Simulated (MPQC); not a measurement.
# A workflow on doublet [BSiH5]−

Wanted: a single-point energy (doublet [BSiH5]−, UBLYP/pcseg-1), then a single-point energy (singlet BSiH5, BLYP/aug-pcseg-0), then a single-point energy (doublet [BSiH5]−, UBLYP/aug-pcseg-0), then a single-point energy (singlet BSiH5, BLYP/aug-pcseg-1) of BH5Si. 

The results are computed with MPQC 2.3.1.

4 further runs of the same task are left out: 4 set aside as unsound or not needed. Runs told in other sessions of the task aren't counted.

### 1 The structure to begin with

[BSiH5]−: 7 atoms, total charge -1, spin state doublet. SMILES of the parent species: `B[SiH3]`. The shape is that of a PBE0-D4/def2-TZVP optimisation. That shape belongs to the parent species and isn't relaxed for this state.

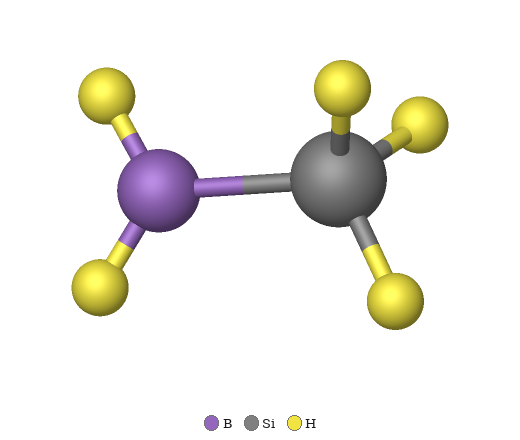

Viewed from a chosen angle; boron purple, silicon grey, hydrogen yellow.

### 2 The energy at UBLYP/pcseg-1 (run 1)

mol.in

```
% emacs should use -*- KeyVal -*- mode
molecule<Molecule>: (
  symmetry = c1
  unit = bohr
  { atoms geometry } = {
    B  [ -0.08163617 -2.24688436 0.38607105 ]
    Si [ 0.16837460 1.48400193 -0.28062433 ]
    H  [ -2.12783162 -3.19477099 0.54820955 ]
    H  [ 1.71284776 -3.59520395 0.63381414 ]
    H  [ -1.16407129 2.06622654 -2.69701713 ]
    H  [ -1.17843321 2.86614761 1.77558667 ]
    H  [ 2.78640117 2.49217081 -0.45258941 ]
  }
)
basis<GaussianBasisSet>: (
  name = "pcseg-1"
  molecule = $:molecule
  basisdir = "."
  puream = yes
)
mpqc: (
  checkpoint = no
  savestate = no
  restart = no
  do_energy = yes
  do_gradient = no
  optimize = no
  mole<UKS>: (
    molecule = $:molecule
    basis = $:basis
    total_charge = -1
    multiplicity = 2
    memory = 1000000000
    print_evals = yes
    print_npa = yes
    maxiter = 70
    value_accuracy = 1e-08
    functional<StdDenFunctional>: ( name = "BLYP" )
    integrator<RadialAngularIntegrator>: ( grid = fine )
    guess_wavefunction<ExtendedHuckelWfn>: (
      molecule = $:molecule
      total_charge = -1
      multiplicity = 2
      basis<GaussianBasisSet>: (
        name = "STO-3G"
        molecule = $:molecule
      )
    )
  )
)
```

The basis set pcseg-1 is read from a file made from the Basis Set Exchange's data (not shown).

Launch:

```
$ mpqc mol.in > mol.out
```

Standard output:

```text
MPQC: Massively Parallel Quantum Chemistry
[...]
  USCF::init: total charge = -1
[...]
  Integrated electron density error = 0.000052800775
  iter     1 energy = -290.6981354329 delta = 1.32753e-01
  Integrated electron density error = 0.000046618532
  iter     2 energy = -313.0797455670 delta = 1.98560e-01
[...]
  Integrated electron density error = 0.000000973101
  iter    36 energy = -317.2561606036 delta = 3.70088e-08
  Integrated electron density error = 0.000000973106
  iter    37 energy = -317.2561606036 delta = 2.56718e-08
  Integrated electron density error = 0.000000973109
  iter    38 energy = -317.2561606036 delta = 1.87155e-08
  Integrated electron density error = 0.000000973112
  iter    39 energy = -317.2561606036 delta = 1.28439e-08
[...]
  <S^2>      = 0.752191
  total scf energy = -317.2561606036
Value of the MolecularEnergy: -317.2561606036
[...]
        symmetry = c1
[...]
        nbasis = 57
[...]
      nalpha = 13
      nbeta = 12
[...]
```

Run time: 42 s. Hardware: 1 thread of Arm Neoverse V2, shared host; peak memory 0.48 GiB.

### 3 Singlet neutral BSiH5: a single-point energy at BLYP/aug-pcseg-0 (run 2)

Edit mol.in of step 2 so:

```diff
@@ -15,3 +15,3 @@
 basis<GaussianBasisSet>: (
-  name = "pcseg-1"
+  name = "aug-pcseg-0"
   molecule = $:molecule
@@ -27,7 +27,6 @@
   optimize = no
-  mole<UKS>: (
+  mole<CLKS>: (
     molecule = $:molecule
     basis = $:basis
-    total_charge = -1
-    multiplicity = 2
+    total_charge = 0
     memory = 1000000000
@@ -41,4 +40,4 @@
       molecule = $:molecule
-      total_charge = -1
-      multiplicity = 2
+      total_charge = 0
+      multiplicity = 1
       basis<GaussianBasisSet>: (
```

The basis set aug-pcseg-0 is read from a file made from the Basis Set Exchange's data (not shown).

Launch:

```
$ mpqc mol.in > mol.out
```

Standard output:

```text
MPQC: Massively Parallel Quantum Chemistry
[...]
  CLSCF::init: total charge = 0
[...]
  nbasis = 45
[...]
  Integrated electron density error = 0.000312958431
  iter     1 energy = -262.6936182296 delta = 1.50977e-01
  Integrated electron density error = -0.000499184099
  iter     2 energy = -306.5247629291 delta = 1.09668e+00
[...]
  Integrated electron density error = -0.000001746551
  iter    15 energy = -316.8454240931 delta = 1.54858e-06
  Integrated electron density error = -0.000001746585
  iter    16 energy = -316.8454240931 delta = 4.41654e-07
  Integrated electron density error = -0.000001746587
  iter    17 energy = -316.8454240931 delta = 1.43945e-07
  Integrated electron density error = -0.000001746600
  iter    18 energy = -316.8454240931 delta = 2.21713e-08
[...]
  LUMO is    13   A =  -0.124027
  total scf energy = -316.8454240931
Value of the MolecularEnergy: -316.8454240931
[...]
        symmetry = c1
[...]
```

It took 12 s on 1 thread of Arm Neoverse V2, shared host; peak memory 0.29 GiB.

Run 3 isn't shown in full; the table further down has it.

### 4 Singlet neutral BSiH5: the energy at BLYP/aug-pcseg-1 (run 4)

Edit mol.in of step 3 so:

```diff
@@ -15,3 +15,3 @@
 basis<GaussianBasisSet>: (
-  name = "aug-pcseg-0"
+  name = "aug-pcseg-1"
   molecule = $:molecule
```

The basis set aug-pcseg-1 is read from a file made from the Basis Set Exchange's data (not shown).

Launch:

```
$ mpqc mol.in > mol.out
```

Standard output:

```text
MPQC: Massively Parallel Quantum Chemistry
[...]
  CLSCF::init: total charge = 0
[...]
  nbasis = 95
[...]
  Integrated electron density error = 0.000079051106
  iter     1 energy = -262.9384780937 delta = 8.04293e-02
  Integrated electron density error = -0.000244622837
  iter     2 energy = -307.0867030544 delta = 5.09267e-01
[...]
  Integrated electron density error = 0.000000348956
  iter    23 energy = -317.2473747236 delta = 1.64965e-06
  Integrated electron density error = 0.000000349171
  iter    24 energy = -317.2473747236 delta = 3.98323e-07
  Integrated electron density error = 0.000000349166
  iter    25 energy = -317.2473747236 delta = 7.42223e-08
  Integrated electron density error = 0.000000349161
  iter    26 energy = -317.2473747236 delta = 2.61465e-08
[...]
  LUMO is    13   A =  -0.120748
  total scf energy = -317.2473747236
Value of the MolecularEnergy: -317.2473747236
[...]
        symmetry = c1
[...]
```

It took 75 s on 1 thread of Arm Neoverse V2, shared host; peak memory 0.59 GiB.

### 5 The series

```
run              level  partner    energy (Eh)  wall time
  1      UBLYP/pcseg-1    anion    -317.256161       42 s
  2   BLYP/aug-pcseg-0     base    -316.845424       12 s
  3  UBLYP/aug-pcseg-0    anion  not converged       59 s
  4   BLYP/aug-pcseg-1     base    -317.247375       75 s
```

### 6 What came out

```
                                   quantity          value
 singlet neutral BSiH5, run 4: total energy  -317.24737 Eh
  singlet neutral BSiH5, run 4: HOMO energy       -7.15 eV
  singlet neutral BSiH5, run 4: LUMO energy       -3.29 eV
singlet neutral BSiH5, run 4: HOMO–LUMO gap        3.86 eV
```

All runs together took 3.1 min, the longest 75 s. 1 of the 4 runs did not end normally.
